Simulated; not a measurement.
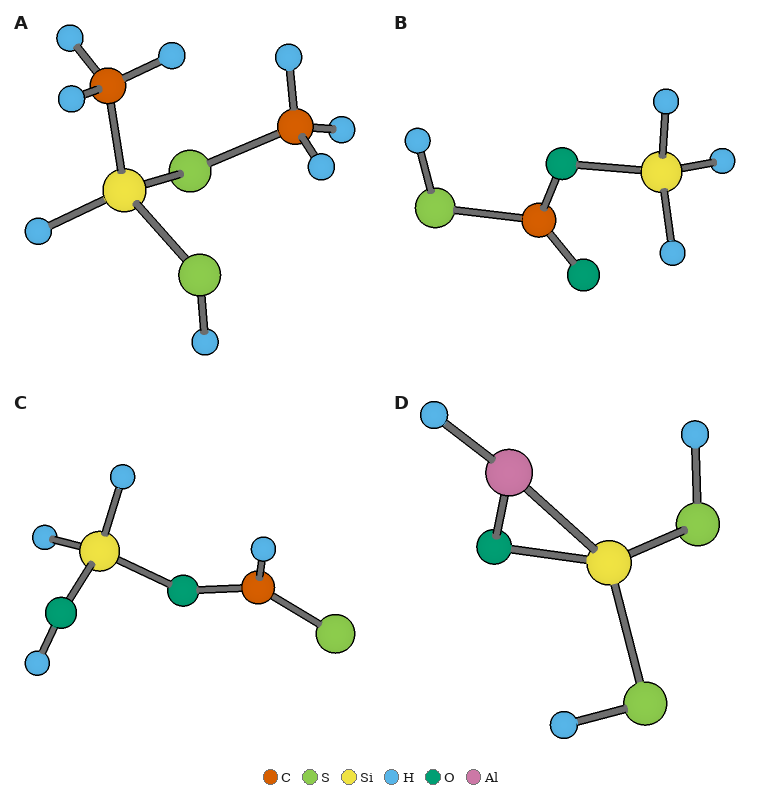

Simulated data, not a measurement (program: the program).

> Which panel belongs to which SMILES?
(1) S[Si]1(S)[O][AlH]1
(2) O[SiH2]OC=S
(3) O=C(S)O[SiH3]
(4) CS[Si@H](C)S

A is (4), B is (3), C is (2), D is (1).

Time and hardware: 4 timed runs behind this needed 12 to 24 s of wall time each, on 4 threads of Arm Neoverse V1 or Arm Neoverse V2 (where recorded). Some shared hosts; development build.
